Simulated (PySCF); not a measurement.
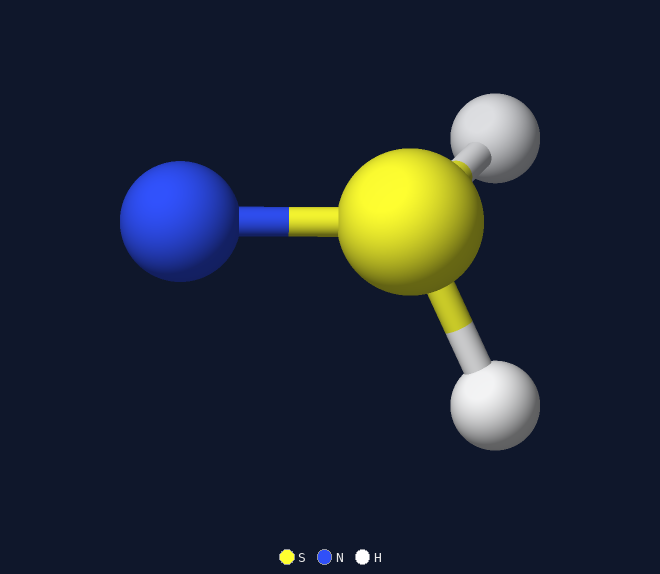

Every bond is drawn as one stick, whatever its order.

The species is neutral and a spin doublet.

**What is the molecular formula?**

H2NS, 4 atoms: 2 hydrogen, 1 nitrogen and 1 sulfur.

**Which point group does it belong to?**

Cs.

More results for the same structure follow; atom numbers are the same in all pictures, views and colours differ. The geometry was computed by an optimisation with PBE0/def2-TZVP.

Spin distribution

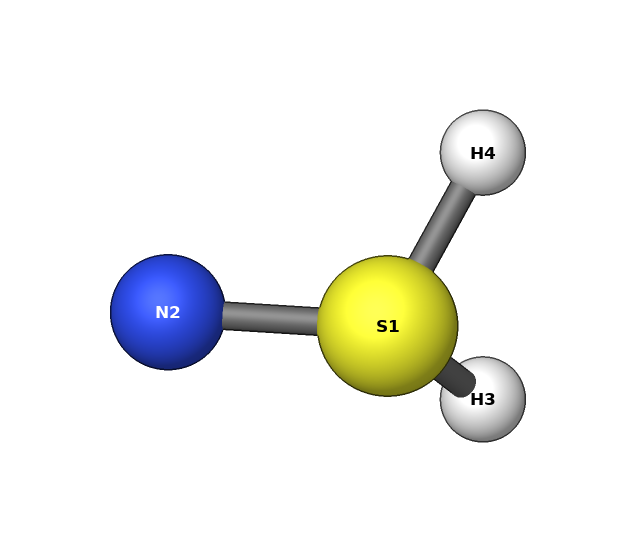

The questions are on Mulliken spin populations. Level of theory: UKS-based PBE0, S def2-TZVP, N def2-TZVP, H def2-TZVP; non-relativistic; density fitting (PySCF 2.14.0).

Give the Mulliken spin populations atom by atom.

| atom | value (e) |
| --- | --- |
| S1 | 0.07 |
| N2 | 0.85 |
| H3 | 0.04 |
| H4 | 0.04 |

Dipole moment

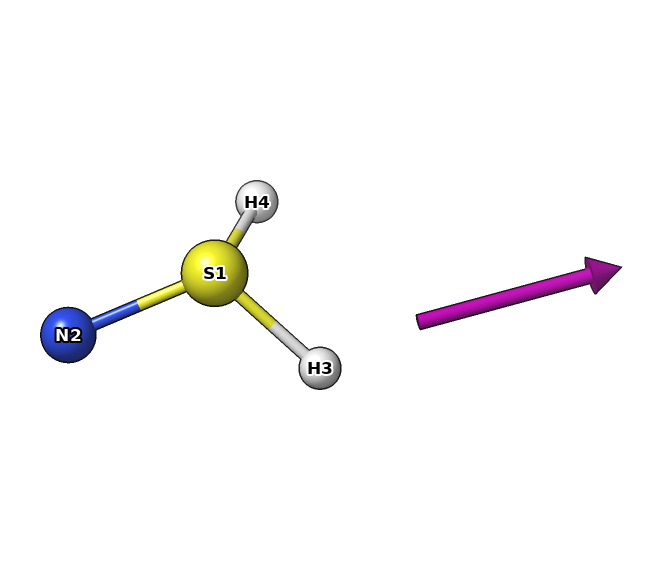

The arrow beside the molecule shows the direction of the dipole moment, from the negative to the positive end (its length means nothing). Level of theory: UKS-based PBE0, S def2-TZVP, N def2-TZVP, H def2-TZVP; non-relativistic; density fitting (PySCF 2.14.0).

**Estimate the dipole moment.**

3.72 D; it points from the side of N2 to the side of H3, H4 (the outermost atoms at the two ends).

Thermal motion

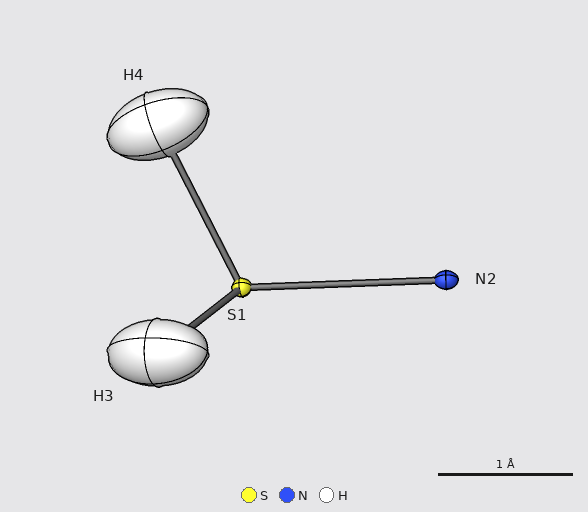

Displacement ellipsoids at the 50 % level, enlarged 2 times, from the internal vibrations of the free molecule (harmonic, no overall translation or rotation; no half-axis is drawn under 0.075 Å). Vibrations computed with UKS-based PBE0, S def2-TZVP, N def2-TZVP, H def2-TZVP; non-relativistic; density fitting (PySCF 2.14.0). Temperature: 100 K.

List U_eq and the three principal root-mean-square amplitudes for each kind of atom.

```csv
atom,U_eq (Å²),rms amplitudes (Å)
S1,0.00009,"0.006, 0.008, 0.014"
N2,0.00034,"0.008, 0.010, 0.029"
"H3, H4",0.0102,"0.083, 0.083, 0.130"
```

Charges

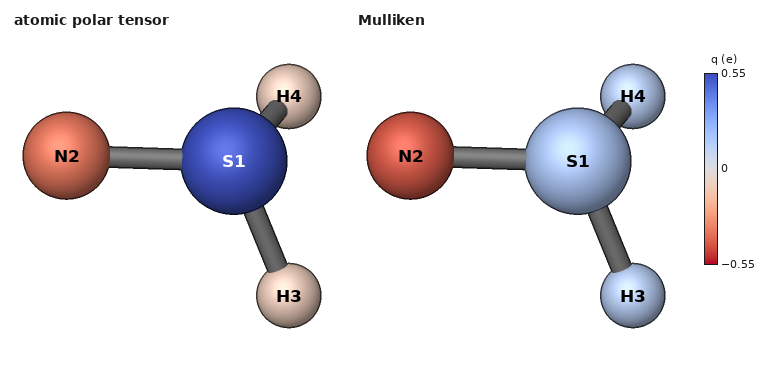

Atomic charges of one calculation by 2 schemes, on one colour scale. Method: PBE0/def2-TZVP (PySCF 2.14.0).

**Which scheme gives the most polar picture (largest mean size of the charges)?**

The atomic polar tensor charges are the largest in size here.

List the charges (e), one line for each set of equivalent atoms.

```
  atom  atomic polar tensor  Mulliken
    S1                 0.53      0.16
    N2                −0.35     −0.42
H3, H4                −0.09      0.13
```

Mulliken values depend strongly on the basis set.

Run time: the PySCF run behind this (4 atoms in its input) took 42 s (wall time) on 2 threads of Arm Neoverse V2. The host was shared with other jobs.
